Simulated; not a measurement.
C₂H₇FGaN: molecular dynamics (part 1 of 4)

C₂H₇FGaN, computed with RKS PBE/def2-SVP.

It belongs to a series of runs on one base structure; here: dynamics from the highest image of the converged band. Figures and captions count atoms from 1; the log counts them from 0 in places.

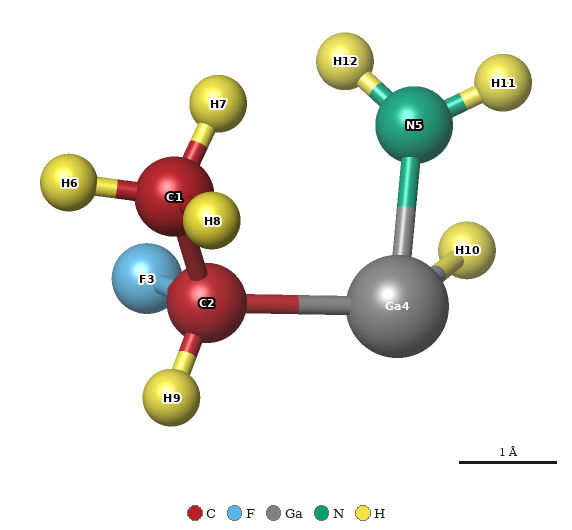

Figure 1. The input geometry (ball-and-stick view, seen at a tilt; atoms are numbered from 1 in the order of the input). Sticks mark near contacts.

Input file
```yaml
crystal:
  periodic: [false, false, false]
  atoms:
    - { symbol: C, position_ang: [-0.984319, -0.159331, 1.281821] }
    - { symbol: C, position_ang: [0.490662, 0.137145, 1.141975] }
    - { symbol: F, position_ang: [1.199357, -1.068298, 0.901633] }
    - { symbol: Ga, position_ang: [0.965797, 1.204368, -0.556961] }
    - { symbol: "N", position_ang: [0.169685, -0.027836, -1.952148] }
    - { symbol: H, position_ang: [-1.169438, -0.935818, 2.055574] }
    - { symbol: H, position_ang: [-1.424606, -0.5136, 0.324714] }
    - { symbol: H, position_ang: [-1.529371, 0.759977, 1.582591] }
    - { symbol: H, position_ang: [0.910121, 0.585353, 2.06857] }
    - { symbol: H, position_ang: [1.5825, 0.662964, -2.021316] }
    - { symbol: H, position_ang: [-0.068939, 0.335916, -2.883983] }
    - { symbol: H, position_ang: [-0.064247, -1.036242, -1.90857] }
basis:
  gaussian: { orbitals: def2-SVP }
hamiltonian:
  xc: pbe
md:
  timestep: 0.5
  n_steps: 200
  ensemble: nve
  temperature: 300.0
  initial_velocities: maxwell_boltzmann
  seed: 11965
```

Hardware: 2 threads of AMD EPYC (Zen 4), 16 GiB of memory available, shared host.

Launched with:
```bash
dft run input.yaml --threads 2 --pin off --max-ram 3072MiB --backend cpu --events-out ev --progress --plain --runs-dir out
```

The program's output
```
Engine: dft, x86_64-unknown-linux-gnu
Functional definition: PBE
  parameter kappa = 0.804
  parameter beta = 0.06672455060314922
  exchange = pbe_x(kappa = kappa, mu = beta*pi^2/3)
  correlation = pbe_c(beta = beta)
1397 factors; their error is unknown
mean field evaluation 1: about -58726.5333 eV, gradient 8.8e1 eV
mean field evaluation 2: about -58635.3524 eV, gradient 1.7e2 eV
mean field evaluation 4: about -58739.8288 eV, gradient 3.7e1 eV
mean field evaluation 8: about -58744.0542 eV, gradient 7.0e-1 eV
mean field evaluation 16: about -58743.9893 eV, gradient 1.2e-3 eV
mean field -58743.98929677 eV, -2158.8017885504 hartree, gradient 6.2e-5 eV, S^2 0.000000; 0 other end points of the search recorded, 0 dependent functions left out
the calculation of the forces begins
reference -58743.98933431 eV, -2158.8017899300 hartree; 33, 33 occupied and 90, 90 virtual orbitals, 1397 factors
md step     0: t =     0.00 fs  T =   300.0 K  F+E_penalty+E_count = -58743.98929677 eV  E_kin = 0.387780 eV  conserved = -58743.60151678 eV  (31 SCF iters)
these checks for a lower state are left out or cut short: starts, cluster_reference, orbital_swaps, neighbouring_geometries, increment
1397 factors; their error is unknown
mean field -58743.97695628 eV, -2158.8013350456 hartree, gradient 1.0e-5 eV, S^2 0.000000; 0 other end points of the search recorded, 0 dependent functions left out
the calculation of the forces begins
reference -58743.97699379 eV, -2158.8013364241 hartree; 33, 33 occupied and 90, 90 virtual orbitals, 1397 factors
md step     1: t =     0.50 fs  T =   290.6 K  F+E_penalty+E_count = -58743.97695628 eV  E_kin = 0.375637 eV  conserved = -58743.60131938 eV  (34 SCF iters)
[... from here on the SCF iterations and repeated set-up lines of each step are left out, up to the last step ...]
md step     2: t =     1.00 fs  T =   265.4 K  F+E_penalty+E_count = -58743.94363167 eV  E_kin = 0.343028 eV  conserved = -58743.60060327 eV  (34 SCF iters)
md step     3: t =     1.50 fs  T =   232.9 K  F+E_penalty+E_count = -58743.90072112 eV  E_kin = 0.301108 eV  conserved = -58743.59961285 eV  (34 SCF iters)
md step     4: t =     2.00 fs  T =   204.9 K  F+E_penalty+E_count = -58743.86363515 eV  E_kin = 0.264843 eV  conserved = -58743.59879206 eV  (35 SCF iters)
md step     5: t =     2.50 fs  T =   190.7 K  F+E_penalty+E_count = -58743.84503836 eV  E_kin = 0.246507 eV  conserved = -58743.59853173 eV  (35 SCF iters)
md step     6: t =     3.00 fs  T =   193.5 K  F+E_penalty+E_count = -58743.84899955 eV  E_kin = 0.250100 eV  conserved = -58743.59889983 eV  (34 SCF iters)
md step     7: t =     3.50 fs  T =   209.1 K  F+E_penalty+E_count = -58743.86993827 eV  E_kin = 0.270323 eV  conserved = -58743.59961534 eV  (34 SCF iters)
md step     8: t =     4.00 fs  T =   229.4 K  F+E_penalty+E_count = -58743.89675278 eV  E_kin = 0.296471 eV  conserved = -58743.60028191 eV  (33 SCF iters)
md step     9: t =     4.50 fs  T =   246.2 K  F+E_penalty+E_count = -58743.91881427 eV  E_kin = 0.318182 eV  conserved = -58743.60063187 eV  (33 SCF iters)
md step    10: t =     5.00 fs  T =   255.0 K  F+E_penalty+E_count = -58743.93021665 eV  E_kin = 0.329616 eV  conserved = -58743.60060079 eV  (33 SCF iters)
md step    11: t =     5.50 fs  T =   255.9 K  F+E_penalty+E_count = -58743.93101216 eV  E_kin = 0.330751 eV  conserved = -58743.60026137 eV  (33 SCF iters)
md step    12: t =     6.00 fs  T =   252.6 K  F+E_penalty+E_count = -58743.92625108 eV  E_kin = 0.326516 eV  conserved = -58743.59973516 eV  (33 SCF iters)
md step    13: t =     6.50 fs  T =   251.4 K  F+E_penalty+E_count = -58743.92413762 eV  E_kin = 0.324997 eV  conserved = -58743.59914022 eV  (32 SCF iters)
md step    14: t =     7.00 fs  T =   259.6 K  F+E_penalty+E_count = -58743.93411862 eV  E_kin = 0.335532 eV  conserved = -58743.59858633 eV  (32 SCF iters)
md step    15: t =     7.50 fs  T =   283.8 K  F+E_penalty+E_count = -58743.96507427 eV  E_kin = 0.366887 eV  conserved = -58743.59818755 eV  (32 SCF iters)
md step    16: t =     8.00 fs  T =   329.1 K  F+E_penalty+E_count = -58744.02349623 eV  E_kin = 0.425430 eV  conserved = -58743.59806666 eV  (31 SCF iters)
md step    17: t =     8.50 fs  T =   397.1 K  F+E_penalty+E_count = -58744.11164521 eV  E_kin = 0.513307 eV  conserved = -58743.59833868 eV  (31 SCF iters)
md step    18: t =     9.00 fs  T =   485.0 K  F+E_penalty+E_count = -58744.22596309 eV  E_kin = 0.626879 eV  conserved = -58743.59908368 eV  (32 SCF iters)
md step    19: t =     9.50 fs  T =   584.7 K  F+E_penalty+E_count = -58744.35615734 eV  E_kin = 0.755835 eV  conserved = -58743.60032217 eV  (31 SCF iters)
md step    20: t =    10.00 fs  T =   683.4 K  F+E_penalty+E_count = -58744.48532478 eV  E_kin = 0.883352 eV  conserved = -58743.60197239 eV  (31 SCF iters)
md step    21: t =    10.50 fs  T =   764.4 K  F+E_penalty+E_count = -58744.59174510 eV  E_kin = 0.988033 eV  conserved = -58743.60371254 eV  (31 SCF iters)
md step    22: t =    11.00 fs  T =   811.9 K  F+E_penalty+E_count = -58744.65420516 eV  E_kin = 1.049452 eV  conserved = -58743.60475337 eV  (31 SCF iters)
md step    23: t =    11.50 fs  T =   819.7 K  F+E_penalty+E_count = -58744.66352676 eV  E_kin = 1.059592 eV  conserved = -58743.60393427 eV  (31 SCF iters)
md step    24: t =    12.00 fs  T =   802.1 K  F+E_penalty+E_count = -58744.63773116 eV  E_kin = 1.036820 eV  conserved = -58743.60091086 eV  (31 SCF iters)
md step    25: t =    12.50 fs  T =   793.6 K  F+E_penalty+E_count = -58744.62371460 eV  E_kin = 1.025868 eV  conserved = -58743.59784691 eV  (31 SCF iters)
md step    26: t =    13.00 fs  T =   825.7 K  F+E_penalty+E_count = -58744.66537691 eV  E_kin = 1.067316 eV  conserved = -58743.59806138 eV  (31 SCF iters)
md step    27: t =    13.50 fs  T =   895.9 K  F+E_penalty+E_count = -58744.75964121 eV  E_kin = 1.158089 eV  conserved = -58743.60155220 eV  (31 SCF iters)
md step    28: t =    14.00 fs  T =   968.7 K  F+E_penalty+E_count = -58744.85702770 eV  E_kin = 1.252142 eV  conserved = -58743.60488530 eV  (31 SCF iters)
md step    29: t =    14.50 fs  T =  1007.2 K  F+E_penalty+E_count = -58744.90773969 eV  E_kin = 1.301965 eV  conserved = -58743.60577422 eV  (31 SCF iters)
md step    30: t =    15.00 fs  T =   998.4 K  F+E_penalty+E_count = -58744.89512600 eV  E_kin = 1.290472 eV  conserved = -58743.60465370 eV  (31 SCF iters)
md step    31: t =    15.50 fs  T =   951.2 K  F+E_penalty+E_count = -58744.83243611 eV  E_kin = 1.229570 eV  conserved = -58743.60286602 eV  (31 SCF iters)
md step    32: t =    16.00 fs  T =   884.5 K  F+E_penalty+E_count = -58744.74460533 eV  E_kin = 1.143338 eV  conserved = -58743.60126778 eV  (31 SCF iters)
md step    33: t =    16.50 fs  T =   816.3 K  F+E_penalty+E_count = -58744.65527297 eV  E_kin = 1.055170 eV  conserved = -58743.60010338 eV  (31 SCF iters)
md step    34: t =    17.00 fs  T =   760.5 K  F+E_penalty+E_count = -58744.58236878 eV  E_kin = 0.983051 eV  conserved = -58743.59931792 eV  (31 SCF iters)
md step    35: t =    17.50 fs  T =   726.9 K  F+E_penalty+E_count = -58744.53836032 eV  E_kin = 0.939561 eV  conserved = -58743.59879954 eV  (31 SCF iters)
md step    36: t =    18.00 fs  T =   721.9 K  F+E_penalty+E_count = -58744.53161108 eV  E_kin = 0.933124 eV  conserved = -58743.59848757 eV  (31 SCF iters)
md step    37: t =    18.50 fs  T =   749.4 K  F+E_penalty+E_count = -58744.56711715 eV  E_kin = 0.968710 eV  conserved = -58743.59840703 eV  (31 SCF iters)
md step    38: t =    19.00 fs  T =   810.3 K  F+E_penalty+E_count = -58744.64603445 eV  E_kin = 1.047365 eV  conserved = -58743.59866979 eV  (31 SCF iters)
md step    39: t =    19.50 fs  T =   900.9 K  F+E_penalty+E_count = -58744.76398033 eV  E_kin = 1.164527 eV  conserved = -58743.59945286 eV  (31 SCF iters)
md step    40: t =    20.00 fs  T =  1011.6 K  F+E_penalty+E_count = -58744.90849867 eV  E_kin = 1.307551 eV  conserved = -58743.60094737 eV  (31 SCF iters)
md step    41: t =    20.50 fs  T =  1124.4 K  F+E_penalty+E_count = -58745.05657909 eV  E_kin = 1.453336 eV  conserved = -58743.60324299 eV  (31 SCF iters)
md step    42: t =    21.00 fs  T =  1213.2 K  F+E_penalty+E_count = -58745.17419619 eV  E_kin = 1.568155 eV  conserved = -58743.60604081 eV  (31 SCF iters)
md step    43: t =    21.50 fs  T =  1248.8 K  F+E_penalty+E_count = -58745.22228781 eV  E_kin = 1.614145 eV  conserved = -58743.60814259 eV  (31 SCF iters)
md step    44: t =    22.00 fs  T =  1213.5 K  F+E_penalty+E_count = -58745.17591116 eV  E_kin = 1.568601 eV  conserved = -58743.60730989 eV  (31 SCF iters)
md step    45: t =    22.50 fs  T =  1124.5 K  F+E_penalty+E_count = -58745.05569882 eV  E_kin = 1.453469 eV  conserved = -58743.60222969 eV  (31 SCF iters)
md step    46: t =    23.00 fs  T =  1040.1 K  F+E_penalty+E_count = -58744.94086017 eV  E_kin = 1.344495 eV  conserved = -58743.59636547 eV  (31 SCF iters)
md step    47: t =    23.50 fs  T =  1021.0 K  F+E_penalty+E_count = -58744.91589944 eV  E_kin = 1.319744 eV  conserved = -58743.59615496 eV  (31 SCF iters)
md step    48: t =    24.00 fs  T =  1069.5 K  F+E_penalty+E_count = -58744.98407013 eV  E_kin = 1.382401 eV  conserved = -58743.60166930 eV  (31 SCF iters)
md step    49: t =    24.50 fs  T =  1129.5 K  F+E_penalty+E_count = -58745.06645193 eV  E_kin = 1.459947 eV  conserved = -58743.60650449 eV  (31 SCF iters)
md step    50: t =    25.00 fs  T =  1145.6 K  F+E_penalty+E_count = -58745.08792909 eV  E_kin = 1.480781 eV  conserved = -58743.60714773 eV  (31 SCF iters)
md step    51: t =    25.50 fs  T =  1103.2 K  F+E_penalty+E_count = -58745.03092256 eV  E_kin = 1.425970 eV  conserved = -58743.60495213 eV  (31 SCF iters)
md step    52: t =    26.00 fs  T =  1020.9 K  F+E_penalty+E_count = -58744.92179571 eV  E_kin = 1.319555 eV  conserved = -58743.60224073 eV  (31 SCF iters)
md step    53: t =    26.50 fs  T =   926.8 K  F+E_penalty+E_count = -58744.79824309 eV  E_kin = 1.198027 eV  conserved = -58743.60021589 eV  (31 SCF iters)
md step    54: t =    27.00 fs  T =   844.1 K  F+E_penalty+E_count = -58744.69012443 eV  E_kin = 1.091052 eV  conserved = -58743.59907204 eV  (32 SCF iters)
md step    55: t =    27.50 fs  T =   786.4 K  F+E_penalty+E_count = -58744.61504740 eV  E_kin = 1.016468 eV  conserved = -58743.59857923 eV  (32 SCF iters)
md step    56: t =    28.00 fs  T =   760.1 K  F+E_penalty+E_count = -58744.58093504 eV  E_kin = 0.982480 eV  conserved = -58743.59845511 eV  (32 SCF iters)
md step    57: t =    28.50 fs  T =   767.0 K  F+E_penalty+E_count = -58744.58990499 eV  E_kin = 0.991386 eV  conserved = -58743.59851915 eV  (32 SCF iters)
md step    58: t =    29.00 fs  T =   806.2 K  F+E_penalty+E_count = -58744.64087777 eV  E_kin = 1.042137 eV  conserved = -58743.59874039 eV  (31 SCF iters)
md step    59: t =    29.50 fs  T =   874.8 K  F+E_penalty+E_count = -58744.73005306 eV  E_kin = 1.130813 eV  conserved = -58743.59924011 eV  (32 SCF iters)
md step    60: t =    30.00 fs  T =   966.2 K  F+E_penalty+E_count = -58744.84918878 eV  E_kin = 1.248929 eV  conserved = -58743.60026026 eV  (31 SCF iters)
md step    61: t =    30.50 fs  T =  1067.8 K  F+E_penalty+E_count = -58744.98225053 eV  E_kin = 1.380189 eV  conserved = -58743.60206117 eV  (31 SCF iters)
md step    62: t =    31.00 fs  T =  1158.6 K  F+E_penalty+E_count = -58745.10220976 eV  E_kin = 1.497555 eV  conserved = -58743.60465510 eV  (31 SCF iters)
md step    63: t =    31.50 fs  T =  1210.7 K  F+E_penalty+E_count = -58745.17226357 eV  E_kin = 1.564980 eV  conserved = -58743.60728366 eV  (31 SCF iters)
md step    64: t =    32.00 fs  T =  1199.9 K  F+E_penalty+E_count = -58745.15894880 eV  E_kin = 1.551004 eV  conserved = -58743.60794454 eV  (31 SCF iters)
md step    65: t =    32.50 fs  T =  1127.6 K  F+E_penalty+E_count = -58745.06196817 eV  E_kin = 1.457583 eV  conserved = -58743.60438520 eV  (31 SCF iters)
md step    66: t =    33.00 fs  T =  1040.1 K  F+E_penalty+E_count = -58744.94233974 eV  E_kin = 1.344384 eV  conserved = -58743.59795529 eV  (31 SCF iters)
md step    67: t =    33.50 fs  T =  1006.3 K  F+E_penalty+E_count = -58744.89606073 eV  E_kin = 1.300804 eV  conserved = -58743.59525688 eV  (31 SCF iters)
md step    68: t =    34.00 fs  T =  1053.4 K  F+E_penalty+E_count = -58744.96146448 eV  E_kin = 1.361641 eV  conserved = -58743.59982344 eV  (31 SCF iters)
md step    69: t =    34.50 fs  T =  1134.5 K  F+E_penalty+E_count = -58745.07269173 eV  E_kin = 1.466500 eV  conserved = -58743.60619124 eV  (31 SCF iters)
md step    70: t =    35.00 fs  T =  1179.0 K  F+E_penalty+E_count = -58745.13250945 eV  E_kin = 1.524012 eV  conserved = -58743.60849746 eV  (31 SCF iters)
md step    71: t =    35.50 fs  T =  1153.0 K  F+E_penalty+E_count = -58745.09707559 eV  E_kin = 1.490357 eV  conserved = -58743.60671875 eV  (31 SCF iters)
md step    72: t =    36.00 fs  T =  1067.8 K  F+E_penalty+E_count = -58744.98375494 eV  E_kin = 1.380258 eV  conserved = -58743.60349662 eV  (31 SCF iters)
md step    73: t =    36.50 fs  T =   955.6 K  F+E_penalty+E_count = -58744.83587682 eV  E_kin = 1.235158 eV  conserved = -58743.60071922 eV  (31 SCF iters)
md step    74: t =    37.00 fs  T =   846.9 K  F+E_penalty+E_count = -58744.69375016 eV  E_kin = 1.094766 eV  conserved = -58743.59898419 eV  (31 SCF iters)
md step    75: t =    37.50 fs  T =   762.5 K  F+E_penalty+E_count = -58744.58372616 eV  E_kin = 0.985549 eV  conserved = -58743.59817718 eV  (31 SCF iters)
md step    76: t =    38.00 fs  T =   712.2 K  F+E_penalty+E_count = -58744.51854950 eV  E_kin = 0.920572 eV  conserved = -58743.59797757 eV  (32 SCF iters)
md step    77: t =    38.50 fs  T =   698.9 K  F+E_penalty+E_count = -58744.50155032 eV  E_kin = 0.903435 eV  conserved = -58743.59811500 eV  (32 SCF iters)
md step    78: t =    39.00 fs  T =   721.1 K  F+E_penalty+E_count = -58744.53054294 eV  E_kin = 0.932079 eV  conserved = -58743.59846372 eV  (32 SCF iters)
md step    79: t =    39.50 fs  T =   774.2 K  F+E_penalty+E_count = -58744.59975952 eV  E_kin = 1.000697 eV  conserved = -58743.59906301 eV  (31 SCF iters)
md step    80: t =    40.00 fs  T =   850.5 K  F+E_penalty+E_count = -58744.69941998 eV  E_kin = 1.099321 eV  conserved = -58743.60009944 eV  (32 SCF iters)
md step    81: t =    40.50 fs  T =   937.2 K  F+E_penalty+E_count = -58744.81326544 eV  E_kin = 1.211434 eV  conserved = -58743.60183188 eV  (31 SCF iters)
md step    82: t =    41.00 fs  T =  1014.3 K  F+E_penalty+E_count = -58744.91542569 eV  E_kin = 1.311069 eV  conserved = -58743.60435680 eV  (31 SCF iters)
md step    83: t =    41.50 fs  T =  1054.8 K  F+E_penalty+E_count = -58744.97052680 eV  E_kin = 1.363477 eV  conserved = -58743.60705024 eV  (31 SCF iters)
md step    84: t =    42.00 fs  T =  1034.6 K  F+E_penalty+E_count = -58744.94519686 eV  E_kin = 1.337302 eV  conserved = -58743.60789486 eV  (31 SCF iters)
md step    85: t =    42.50 fs  T =   955.0 K  F+E_penalty+E_count = -58744.83864928 eV  E_kin = 1.234423 eV  conserved = -58743.60422671 eV  (31 SCF iters)
md step    86: t =    43.00 fs  T =   866.1 K  F+E_penalty+E_count = -58744.71649598 eV  E_kin = 1.119488 eV  conserved = -58743.59700822 eV  (31 SCF iters)
md step    87: t =    43.50 fs  T =   846.6 K  F+E_penalty+E_count = -58744.68788190 eV  E_kin = 1.094252 eV  conserved = -58743.59363019 eV  (31 SCF iters)
md step    88: t =    44.00 fs  T =   929.9 K  F+E_penalty+E_count = -58744.80073618 eV  E_kin = 1.201959 eV  conserved = -58743.59877682 eV  (30 SCF iters)
md step    89: t =    44.50 fs  T =  1062.9 K  F+E_penalty+E_count = -58744.98032993 eV  E_kin = 1.373904 eV  conserved = -58743.60642547 eV  (31 SCF iters)
md step    90: t =    45.00 fs  T =  1160.4 K  F+E_penalty+E_count = -58745.10949700 eV  E_kin = 1.499881 eV  conserved = -58743.60961592 eV  (31 SCF iters)
md step    91: t =    45.50 fs  T =  1176.6 K  F+E_penalty+E_count = -58745.12908550 eV  E_kin = 1.520908 eV  conserved = -58743.60817749 eV  (31 SCF iters)
md step    92: t =    46.00 fs  T =  1117.5 K  F+E_penalty+E_count = -58745.04950780 eV  E_kin = 1.444522 eV  conserved = -58743.60498576 eV  (31 SCF iters)
md step    93: t =    46.50 fs  T =  1014.0 K  F+E_penalty+E_count = -58744.91274367 eV  E_kin = 1.310741 eV  conserved = -58743.60200271 eV  (31 SCF iters)
md step    94: t =    47.00 fs  T =   899.1 K  F+E_penalty+E_count = -58744.76198221 eV  E_kin = 1.162158 eV  conserved = -58743.59982387 eV  (31 SCF iters)
md step    95: t =    47.50 fs  T =   798.3 K  F+E_penalty+E_count = -58744.63035769 eV  E_kin = 1.031937 eV  conserved = -58743.59842035 eV  (31 SCF iters)
md step    96: t =    48.00 fs  T =   728.9 K  F+E_penalty+E_count = -58744.53981995 eV  E_kin = 0.942163 eV  conserved = -58743.59765714 eV  (31 SCF iters)
md step    97: t =    48.50 fs  T =   700.1 K  F+E_penalty+E_count = -58744.50245011 eV  E_kin = 0.904998 eV  conserved = -58743.59745196 eV  (31 SCF iters)
md step    98: t =    49.00 fs  T =   714.6 K  F+E_penalty+E_count = -58744.52146378 eV  E_kin = 0.923692 eV  conserved = -58743.59777133 eV  (32 SCF iters)
md step    99: t =    49.50 fs  T =   768.3 K  F+E_penalty+E_count = -58744.59166871 eV  E_kin = 0.993048 eV  conserved = -58743.59862036 eV  (31 SCF iters)
md step   100: t =    50.00 fs  T =   850.6 K  F+E_penalty+E_count = -58744.69949427 eV  E_kin = 1.099445 eV  conserved = -58743.60004974 eV  (31 SCF iters)
md step   101: t =    50.50 fs  T =   944.2 K  F+E_penalty+E_count = -58744.82257036 eV  E_kin = 1.220442 eV  conserved = -58743.60212845 eV  (32 SCF iters)
md step   102: t =    51.00 fs  T =  1024.8 K  F+E_penalty+E_count = -58744.92947586 eV  E_kin = 1.324706 eV  conserved = -58743.60477000 eV  (31 SCF iters)
md step   103: t =    51.50 fs  T =  1063.9 K  F+E_penalty+E_count = -58744.98246910 eV  E_kin = 1.375154 eV  conserved = -58743.60731522 eV  (31 SCF iters)
md step   104: t =    52.00 fs  T =  1037.6 K  F+E_penalty+E_count = -58744.94920354 eV  E_kin = 1.341138 eV  conserved = -58743.60806582 eV  (31 SCF iters)
md step   105: t =    52.50 fs  T =   946.7 K  F+E_penalty+E_count = -58744.82856597 eV  E_kin = 1.223676 eV  conserved = -58743.60488950 eV  (31 SCF iters)
```

Time and hardware: the PBE/def2-SVP dynamics run behind this (12 atoms in its input) needed 5.1 min of wall time on 2 threads of AMD EPYC 9R14 (Zen 4). The machine was shared, so the time is rough. The program was a development build.
